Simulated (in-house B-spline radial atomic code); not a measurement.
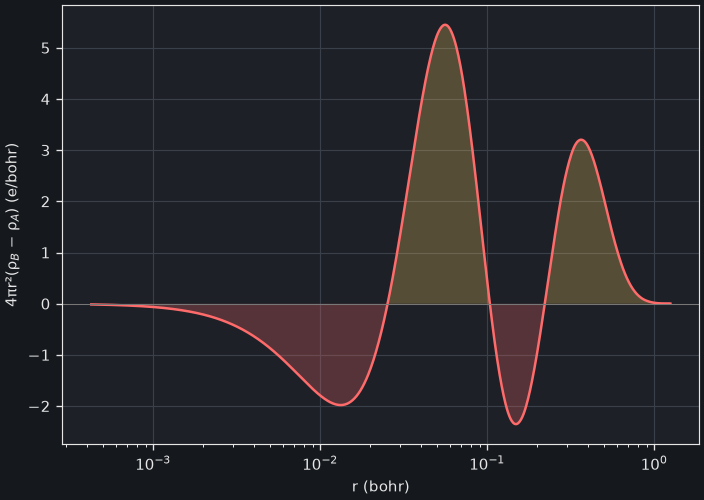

Two charge states of silver were computed: Ag²¹⁺ in [He] 2s2 2p5 3s2 3p5 3d10 (2p1/2: 1, 2p3/2: 4, 3p1/2: 2, 3p3/2: 3); Ag²⁰⁺ in [He] 2s1 2p6 3s2 3p6 3d10. Computed with an in-house B-spline radial code: Dirac-Hartree-Fock, average of configuration, Fermi nucleus, basis-set limit.

The plot shows the radial density of run B less that of run A; on the logarithmic r axis, areas aren't charges.

> Which run is A and which is B? Where does the charge move?

A is Ag²¹⁺ in [He] 2s2 2p5 3s2 3p5 3d10 (2p1/2: 1, 2p3/2: 4, 3p1/2: 2, 3p3/2: 3); B is Ag²⁰⁺ in [He] 2s1 2p6 3s2 3p6 3d10. B holds 1.2 electrons more than A where the difference is positive (most at r = 0.056 bohr) and 0.21 electrons fewer where it is negative (most at r = 0.15 bohr), a net change of +1. The energy of B less that of A is −880.5 eV.

Time and hardware: of two timed runs behind this, the shorter took 0.38 s of wall time and the longer 0.39 s, on one thread (processor not recorded).
